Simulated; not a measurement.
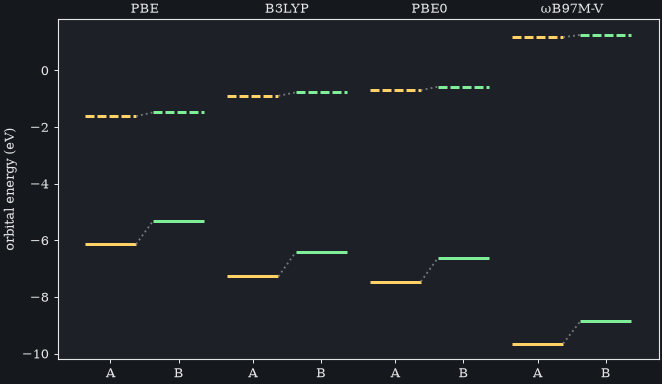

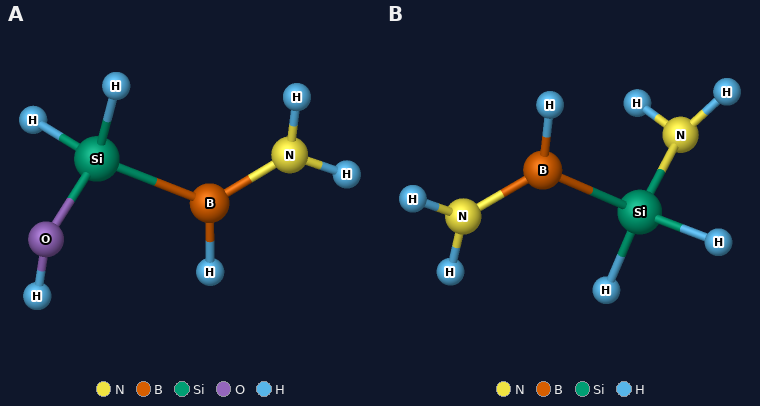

One change: A, BSiNH₆O (SMILES NB[SiH2]O), becomes B, BSiN₂H₇ (SMILES NB[SiH2]N). OH on Si is replaced by NH₂. HOMO (solid) and LUMO (dashed) computed in def2-TZVPP at PBE0-D4/def2-TZVP geometries, both minima by their frequencies, gas phase. Empty levels above zero depend strongly on the basis.

**What does the change do to HOMO and LUMO?**

PBE: the HOMO rises by 0.83 eV, the LUMO rises by 0.14 eV, and the separation goes from 4.52 to 3.83 eV. B3LYP: the HOMO rises by 0.85 eV, the LUMO rises by 0.12 eV, and the separation goes from 6.38 to 5.65 eV. PBE0: the HOMO rises by 0.83 eV, the LUMO rises by 0.12 eV, and the separation goes from 6.76 to 6.05 eV. ωB97M-V: the HOMO rises by 0.78 eV, the LUMO rises by 0.08 eV, and the separation goes from 10.82 to 10.11 eV.

**Do the functionals agree on the effect?**

They agree on the direction for both levels; the HOMO shift lies between 0.78 and 0.85 eV and the LUMO shift between 0.08 and 0.14 eV, while the separations themselves differ by up to 6.3 eV between functionals.

Note: one conformer of each flexible molecule.
